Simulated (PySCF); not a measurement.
**Run report: CoO$_{2}$, frequency calculation**

- system: CoO$_{2}$, multiplicity 2
- method: UKS-based PBE0, Co def2-TZVP, O def2-TZVP; non-relativistic Hamiltonian; density fitting (PySCF 2.14.0)

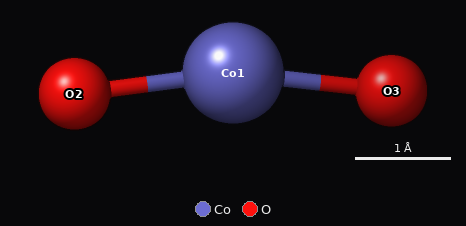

**Figure 1.** The input geometry (ball-and-stick view, seen on its broad side; atoms are numbered from 1 in the order of the input). Sticks mark near contacts. Bond lengths as drawn: Co–O 1.69 Å.

### The input
```python
from pyscf import gto, scf, dft
mol = gto.M(atom='''
Co     0.046767     0.054377    -0.000465
O     -0.086156    -0.100193     1.681274
O     -0.086157    -0.100159    -1.679560''',
    basis={'Co': 'def2-TZVP', 'O': 'def2-TZVP'},
    charge=0, spin=1)
mf = dft.UKS(mol, xc='PBE0')
mf.grids.atom_grid = (75, 302)
aux = {'Co': 'def2-universal-JKFIT', 'O': 'def2-universal-JKFIT'}
mf = mf.density_fit(auxbasis=aux)
mf.conv_tol = 1e-09
mf.diis_space = 10
mf.max_cycle = 60
mf.verbose = 4
mf.kernel()
```

The script is an equivalent of the set-up of the self-consistent field. The run itself was carried out by a driver, which started from the orbitals of the step before it where there was one and computed the further properties.

Launch command:
```bash
OMP_NUM_THREADS=4 python axn.py task.json out
```

### What the program printed
```
init E= -1532.77257970507
  alpha nocc = 22  HOMO = -0.321803137652835  LUMO = -0.113580220934467
  beta  nocc = 21  HOMO = -0.327946695726706  LUMO = -0.153652587455481
  HOMO = -0.321803137653  LUMO = -0.153652587455  gap/eV = 4.57561
cycle= 1 E= -1532.77257970505  delta_E= 1.41e-11  |g|= 3.34e-06  |ddm|= 4.07e-06
  alpha nocc = 22  HOMO = -0.321803726436889  LUMO = -0.113579170927579
  beta  nocc = 21  HOMO = -0.3279457856308  LUMO = -0.153651927748539
  HOMO = -0.321803726437  LUMO = -0.153651927749  gap/eV = 4.57564
Extra cycle  E= -1532.77257970504  delta_E= 1.21e-11  |g|= 1.04e-05  |ddm|= 6.62e-06
converged SCF energy = -1532.77257970504  <S^2> = 2.3531118  2S+1 = 3.2268324
```

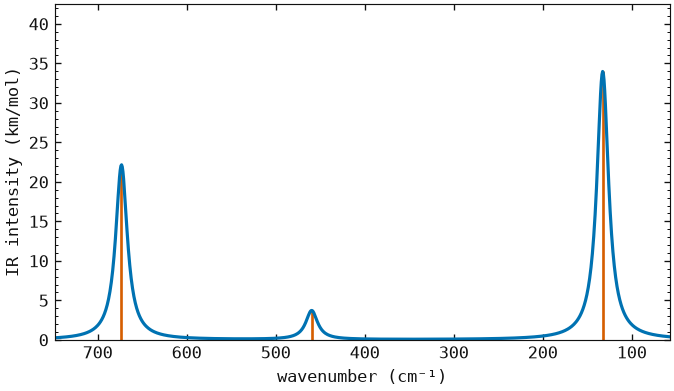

**Figure 2.** Harmonic infrared spectrum, unscaled: sticks (degenerate modes added up, dark ones marked on the axis) with a Lorentzian envelope of 16 cm⁻¹ full width, scaled to the tallest stick. 3 modes from 133 to 673 cm⁻¹, none imaginary. The strongest line is at 133 cm⁻¹ (34 km/mol). All modes, in cm⁻¹ (km/mol): 133 (34), 460 (3.7), 673 (22).

### Key numbers

```tsv
quantity	value
outcome	converged
total energy	−1532.772580 hartree
⟨S²⟩	2.353
zero-point energy	0.002883 hartree
dipole moment	0.96 D
wavenumbers, lowest and highest	133 and 673 cm⁻¹
hardware	4 threads of Arm Neoverse V2, 112 GiB of memory available, shared host
wall time	77 s (CPU time 4.2 min)
peak memory	0.97 GiB
```

### Remarks

Checks after the run noted: the SCF density has lower symmetry than the nuclear frame; spin contamination. ⟨S²⟩ is 2.35 against 0.75 for a pure state: the solution is spin-contaminated.
